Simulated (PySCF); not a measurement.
C5H10Si (SMILES C[C@H]1C=C1C[SiH3])

Input file:

```
{"job": {"kind": "nmr", "xc": "PBE0", "basis": "pcSseg-1"}, "charge": 0, "multiplicity": 1}
C     -2.426527     0.146167     0.546498
C     -1.119564    -0.599819     0.723172
C     -0.597814    -1.520538    -0.342211
C      0.022619    -0.380283    -0.224439
C      1.079870     0.561785    -0.569611
Si     2.438502     0.551638     0.780296
H     -3.256210    -0.425663     0.960568
H     -2.391224     1.108029     1.057997
H     -2.623344     0.322798    -0.509287
H     -0.899823    -0.830496     1.766294
H     -0.723733    -2.463656    -0.813115
H      0.660534     1.567617    -0.640444
H      1.509481     0.307060    -1.540607
H      3.108092    -0.748998     0.771687
H      1.822205     0.791442     2.084781
H      3.389338     1.621862     0.471978
```

Command:

```sh
OMP_NUM_THREADS=1 python probes_run.py task.json out
```

Geometry: GFN2-xTB.

The calculation used PySCF, PBE0/pcSseg-1, SCF density, gas phase, non-relativistic.

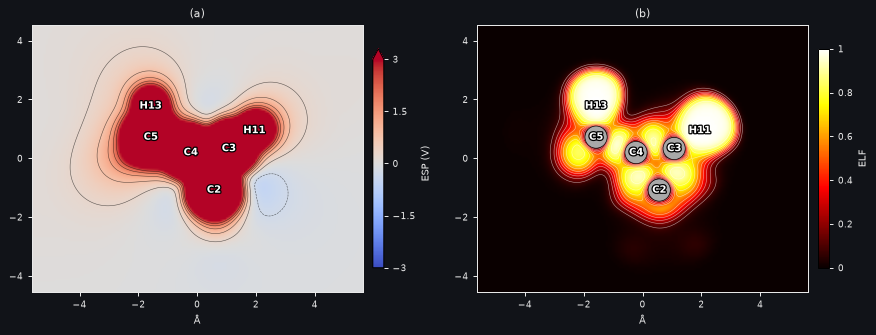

Figure 1. (a) electrostatic potential; (b) ELF on the plane of atoms C2, C4 and C3. Grey discs cover the atomic cores in the ELF map.

Question: Describe what can be read from this map.

Answer: The section cuts through C and H sites.
C–C (1.30 Å): the ELF peaks at about 0.85 between the atoms; a multiple bond.
C–H (1.06 Å): the ELF climbs to about 1 towards the hydrogen, as it does in any bond to H (a covalent bond by its length).
C–C (1.46 Å): the ELF peaks at about 0.95 between the atoms, as expected for a covalent bond.
C–C (1.50 Å): the ELF peaks at about 0.85 between the atoms (localised, covalent bonding).
In this plane, outside the dense part of the molecule, the potential is most negative (−0.5 V) near C2.

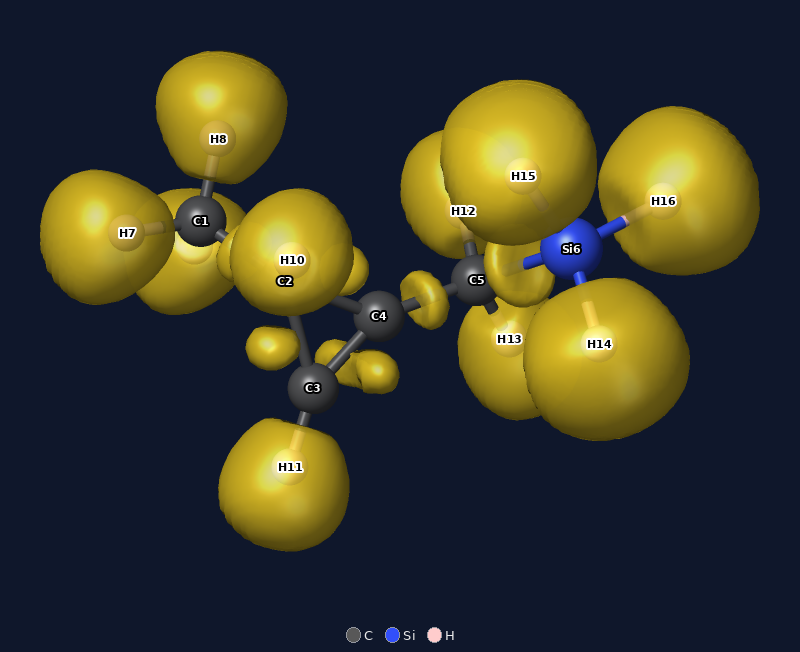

Figure 2. Isosurface of the ELF at 0.85 (yellow), seen across its widest extent. Core shells and regions of very low density are left out.

Question: Where are the electrons localised?

Answer: At this value the surface marks out five regions between bonded C–C atoms (shared pairs), one region between bonded C–Si atoms (shared pairs) and ten regions around hydrogen nuclei. Along the contacts the grid gives the following. C–Si (1.92 Å): the ELF peaks at about 0.95 between the atoms; localised, covalent bonding.

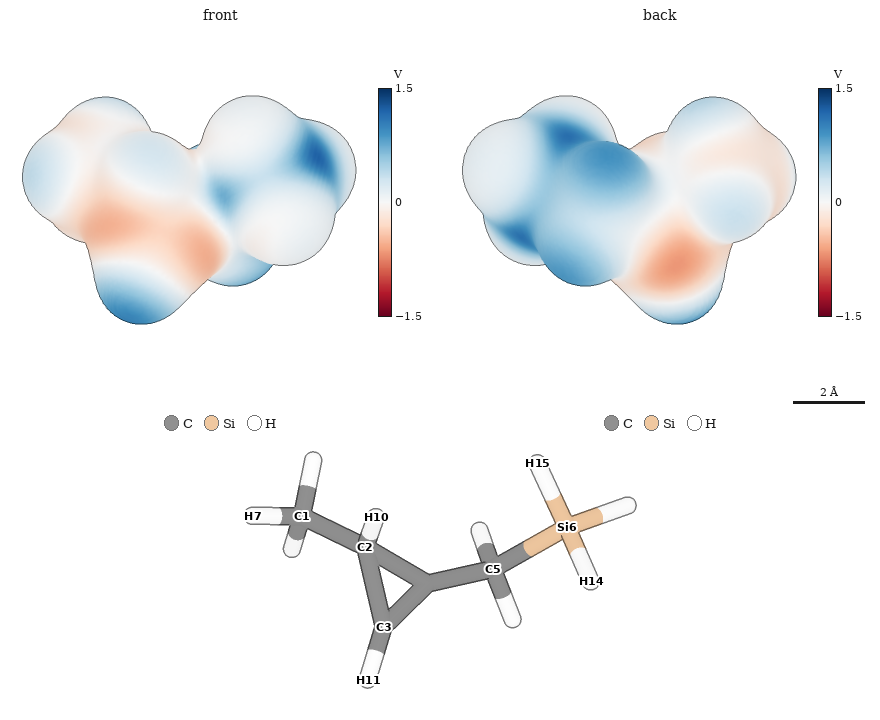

Figure 3. The electrostatic potential painted on the density surface at 0.002 e/bohr³, seen from the front and from behind; the colour scale runs from red (negative) to blue (positive). The bare structure is drawn below in the same view.

Question: Describe the electrostatic potential map.

Answer: The most negative region (about −0.6 V) lies over the π face of C3 and C4, the most positive (about +1.1 V) over Si6.

Question: How polar is the molecule by this calculation?

Answer: Its dipole moment is 0.76 D.

Time and hardware: the PBE0/pcSseg-1 NMR shielding run behind this (16 atoms in its input) needed 46 s (wall time) on one thread of Arm Neoverse N1, with a peak memory of 0.73 GiB. The host was shared with other jobs.
